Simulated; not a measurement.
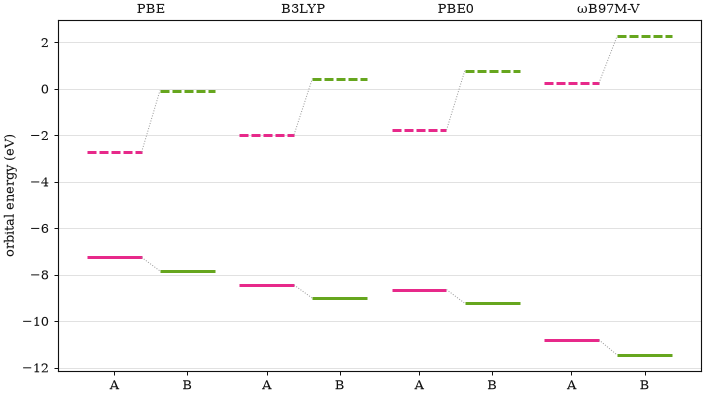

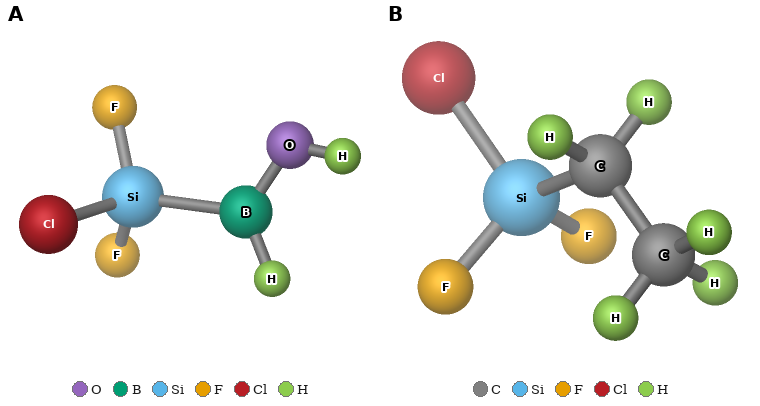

One change: A, BSiH₂OClF₂ (SMILES OB[Si](F)(F)Cl), becomes B, C₂H₅ClF₂Si (SMILES CC[Si](F)(F)Cl). BH₂O (bound through B) on Si is replaced by C₂H₅. HOMO (solid) and LUMO (dashed) computed in def2-TZVPP at PBE0-D4/def2-TZVP geometries, both minima by their frequencies, gas phase. Empty levels above zero depend strongly on the basis.

**What does the change do to HOMO and LUMO?**

PBE: the HOMO falls by 0.58 eV, the LUMO rises by 2.64 eV, and the separation goes from 4.54 to 7.76 eV. B3LYP: the HOMO falls by 0.57 eV, the LUMO rises by 2.41 eV, and the separation goes from 6.47 to 9.45 eV. PBE0: the HOMO falls by 0.59 eV, the LUMO rises by 2.55 eV, and the separation goes from 6.86 to 10.01 eV. ωB97M-V: the HOMO falls by 0.65 eV, the LUMO rises by 2.03 eV, and the separation goes from 11.05 to 13.74 eV.

**Do the functionals agree on the effect?**

They agree on the direction for both levels; the HOMO shift lies between −0.65 and −0.57 eV and the LUMO shift between 2.03 and 2.64 eV, while the separations themselves differ by up to 6.5 eV between functionals.

Caveats: one conformer of each flexible molecule.
